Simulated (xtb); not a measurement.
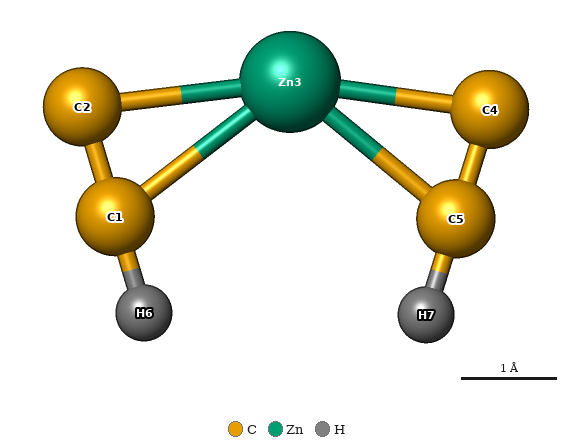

Figure 1. The input geometry (ball-and-stick view, seen on its broad side; atoms are numbered from 1 in the order of the input). Sticks mark near contacts.

**C₄H₂Zn (charge −1): geometry relaxation (part 1 of 2)**

The run: geometry relaxation of C₄H₂Zn (Zn(CCH)2), charge −1, multiplicity 2. Method and program: GFN-FF (xtb 6.7.1).

The geometry comes from this level: RDKit embedding + UFF.

### What the program printed
```
* xtb version 6.7.1
   ID    Z sym.   atoms
    1    6 C      1, 2, 4, 5
    2   30 Zn     3
    3    1 H      6, 7

           -------------------------------------------------
          |                Calculation Setup                |
           -------------------------------------------------

          program call               : xtb -I detailed.inp -o sloppy --gfnff -c -1 -u 1 -- conf.xyz
          coordinate file            : conf.xyz
          omp threads                :                     1

          ==================== Thresholds ====================
          CN  :   150.00000
          rep :   500.00000
          disp:  2500.00000
          HB1 :   250.00000
          HB2 :   450.00000

          Pauling EN used:
          Z : 1  EN :  2.20
          Z : 6  EN :  2.55
          Z :30  EN :  1.65
          electric field strengths (au): 0.000

           -------------------------------------------------
          |           Force Field Initialization            |
           -------------------------------------------------

          distances ...
          ----------------------------------------
          generating topology and atomic info file ...
          pair mat ...
          computing topology distances matrix with Floyd-Warshall algo ...
          making topology EEQ charges ...
          #fragments for EEQ constrain: 1
          ----------------------------------------
          generating topology and atomic info file ...
          pair mat ...
          computing topology distances matrix with Floyd-Warshall algo ...
          making topology EEQ charges ...
          #fragments for EEQ constrain: 1
          rings ...
          # BATM   18
          # H in HB   0

  atom   neighbors  erfCN metchar sp-hybrid imet pi  qest     coordinates
    1  C       2    2.54   0.00         1    0    1  -0.084    3.313499    0.897713    0.316686
    2  C       2    1.79   0.00        -2    0    1  -0.390    4.145982   -0.985934    1.289804
    3  Zn      4    3.00   0.48         3    2    0   0.113    0.130520   -2.085615    0.970665
    4  C       2    1.86   0.00        -2    0    1  -0.390   -3.843975   -2.101587    0.457750
    5  C       2    2.62   0.00         1    0    1  -0.084   -3.371674   -0.041878   -0.392335
    6  H       1    0.98   0.00         0    0    0  -0.083    2.580209    2.550817   -0.537784
    7  H       1    0.98   0.00         0    0    0  -0.083   -2.954560    1.766486   -1.138265

          #atoms :   7
          #bonds :   8
          #angl  :   10
          #tors  :   4
          #nmol  :   1
          #optfrag :   1
           -------------------------------------------------
          |                   G F N - F F                   |
          |          A general generic force-field          |
          |                  Version 1.0.3                  |
           -------------------------------------------------
          Number of HB bonds (bound hydrogen)     0
          Number of HB bonds (unbound hydrogen)   0
          Number of XB bonds                      0

 E+G (total)                   0 d,  0 h,  0 min,  0.000 sec
 distance/D3 list               ...        0 min,  0.000 sec (  1.194%)
 non bonded repulsion           ...        0 min,  0.000 sec ( 18.647%)
 dCN                            ...        0 min,  0.000 sec (  3.123%)
 EEQ energy and q               ...        0 min,  0.000 sec ( 10.900%)
 D3                             ...        0 min,  0.000 sec ( 14.902%)
 EEQ gradient                   ...        0 min,  0.000 sec (  3.290%)
 bonds                          ...        0 min,  0.000 sec (  9.755%)
 bend and torsion               ...        0 min,  0.000 sec ( 10.457%)
 bonded ATM                     ...        0 min,  0.000 sec (  5.052%)
 HB/XB (incl list setup)        ...        0 min,  0.000 sec ( 15.235%)

         :::::::::::::::::::::::::::::::::::::::::::::::::::::
         ::                     SUMMARY                     ::
         :::::::::::::::::::::::::::::::::::::::::::::::::::::
         :: total energy              -2.220775300417 Eh    ::
         :: gradient norm              0.251368914931 Eh/a0 ::
         ::.................................................::
         :: bond energy               -1.147562771243 Eh    ::
         :: angle energy               0.006132968112 Eh    ::
         :: torsion energy             0.000260901097 Eh    ::
         :: repulsion energy           0.077651169603 Eh    ::
         :: electrostat energy        -1.153439173433 Eh    ::
         :: dispersion energy         -0.003505997685 Eh    ::
         :: HB energy                  0.000000000000 Eh    ::
         :: XB energy                  0.000000000000 Eh    ::
         :: bonded atm energy         -0.000312396867 Eh    ::
         :: external energy            0.000000000000 Eh    ::
         :: add. restraining           0.000000000000 Eh    ::
         :: total charge              -1.000000000000 e     ::
         :::::::::::::::::::::::::::::::::::::::::::::::::::::

      -----------------------------------------------------------
     |                   =====================                   |
     |                        A N C O P T                        |
     |                   =====================                   |
     |               Approximate Normal Coordinate               |
     |                Rational Function Optimizer                |
      -----------------------------------------------------------
      -----------------------------------------------------------
     |                   =====================                   |
     |                        A N C O P T                        |
     |                   =====================                   |
     |               Approximate Normal Coordinate               |
     |                Rational Function Optimizer                |
      -----------------------------------------------------------

          ...................................................
          :                      SETUP                      :
          :.................................................:
          :   optimization level            sloppy          :
          :   max. optcycles                   200          :
          :   ANC micro-cycles                  20          :
          :   degrees of freedom                15          :
          :.................................................:
          :   RF solver                   davidson          :
          :   write xtbopt.log                true          :
          :   linear?                        false          :
          :   energy convergence         0.1000000E-03 Eh   :
          :   grad. convergence          0.6000000E-02 Eh/α :
          :   maxmium RF displ.          0.1000000          :
          :   Hlow (freq-cutoff)         0.1000000E-01      :
          :   Hmax (freq-cutoff)         5.0000000          :
          :   S6 in model hess.         20.0000000          :
          ...................................................

generating ANC from exact Hessian ...
Using GFN-FF Lindh-Hessian
 Shifting diagonal of input Hessian by    1.0438951645607696E-002
 Lowest  eigenvalues of input Hessian
    0.010000    0.010072    0.000000    0.000000    0.000000    0.000000
    0.000000    0.000000    0.012535    0.013880    0.039929    0.061934
    0.089791    0.124866    0.390391    0.685172    0.687250    1.186838
 Highest eigenvalues
    0.685172    0.687250    1.186838    1.224064    2.519926    2.524397

........................................................................
.............................. CYCLE    1 ..............................
........................................................................
     iter. time                 ...        0 min,  0.000 sec
 * total energy  :    -2.2207753 Eh     change        0.0000000E+00 Eh
   gradient norm :     0.2513689 Eh/α   predicted     0.0000000E+00 (   0.00%)
   displ. norm   :     0.2093758 α      lambda       -0.6344115E-01
   maximum displ.:     0.1000000 α      in ANC's #8, #11, #10, ...

........................................................................
.............................. CYCLE    2 ..............................
........................................................................
     iter. time                 ...        0 min,  0.000 sec
 * total energy  :    -2.2520042 Eh     change       -0.3122887E-01 Eh
   gradient norm :     0.1227761 Eh/α   predicted    -0.2546817E-01 ( -18.45%)
   displ. norm   :     0.2371158 α      lambda       -0.4584469E-01
   maximum displ.:     0.1000000 α      in ANC's #7, #8, #11, ...

........................................................................
.............................. CYCLE    3 ..............................
........................................................................
     iter. time                 ...        0 min,  0.000 sec
 * total energy  :    -2.2677304 Eh     change       -0.1572619E-01 Eh
   gradient norm :     0.0659230 Eh/α   predicted    -0.1433328E-01 (  -8.86%)
   displ. norm   :     0.1801436 α      lambda       -0.2717268E-01
   maximum displ.:     0.1000000 α      in ANC's #3, #8, #7, ...

........................................................................
.............................. CYCLE    4 ..............................
........................................................................
     iter. time                 ...        0 min,  0.000 sec
 * total energy  :    -2.2745032 Eh     change       -0.6772860E-02 Eh
   gradient norm :     0.0565323 Eh/α   predicted    -0.6615285E-02 (  -2.33%)
   displ. norm   :     0.1538647 α      lambda       -0.1835318E-01
   maximum displ.:     0.1000000 α      in ANC's #3, #8, #13, ...

........................................................................
.............................. CYCLE    5 ..............................
........................................................................
     iter. time                 ...        0 min,  0.000 sec
 * total energy  :    -2.2797366 Eh     change       -0.5233340E-02 Eh
   gradient norm :     0.0438075 Eh/α   predicted    -0.4712074E-02 (  -9.96%)
   displ. norm   :     0.2236213 α      lambda       -0.1313012E-01
   maximum displ.:     0.1000000 α      in ANC's #1, #3, #8, ...

........................................................................
.............................. CYCLE    6 ..............................
........................................................................
     iter. time                 ...        0 min,  0.000 sec
 * total energy  :    -2.2836796 Eh     change       -0.3943076E-02 Eh
   gradient norm :     0.0271663 Eh/α   predicted    -0.3270984E-02 ( -17.04%)
   displ. norm   :     0.2214261 α      lambda       -0.5399237E-02
   maximum displ.:     0.1000000 α      in ANC's #1, #3, #8, ...

........................................................................
.............................. CYCLE    7 ..............................
........................................................................
     iter. time                 ...        0 min,  0.000 sec
 * total energy  :    -2.2854344 Eh     change       -0.1754767E-02 Eh
   gradient norm :     0.0247790 Eh/α   predicted    -0.2122706E-02 (  20.97%)
   displ. norm   :     0.1264432 α      lambda       -0.1719983E-02
   maximum displ.:     0.0852428 α      in ANC's #8, #1, #3, ...

........................................................................
.............................. CYCLE    8 ..............................
........................................................................
     iter. time                 ...        0 min,  0.000 sec
 * total energy  :    -2.2863377 Eh     change       -0.9032688E-03 Eh
   gradient norm :     0.0161887 Eh/α   predicted    -0.8737411E-03 (  -3.27%)
   displ. norm   :     0.0870153 α      lambda       -0.9666479E-03
   maximum displ.:     0.0438693 α      in ANC's #1, #13, #8, ...

........................................................................
.............................. CYCLE    9 ..............................
........................................................................
     iter. time                 ...        0 min,  0.000 sec
 * total energy  :    -2.2870903 Eh     change       -0.7526541E-03 Eh
   gradient norm :     0.0109455 Eh/α   predicted    -0.4869827E-03 ( -35.30%)
   displ. norm   :     0.2070445 α      lambda       -0.1650933E-02
   maximum displ.:     0.1000000 α      in ANC's #3, #13, #8, ...
```

Timing: the xtb run behind this (7 atoms in its input) took 0.16 s (wall time) on one thread of Intel Xeon 6975P-C (Granite Rapids). The host was shared, so the time is rough.
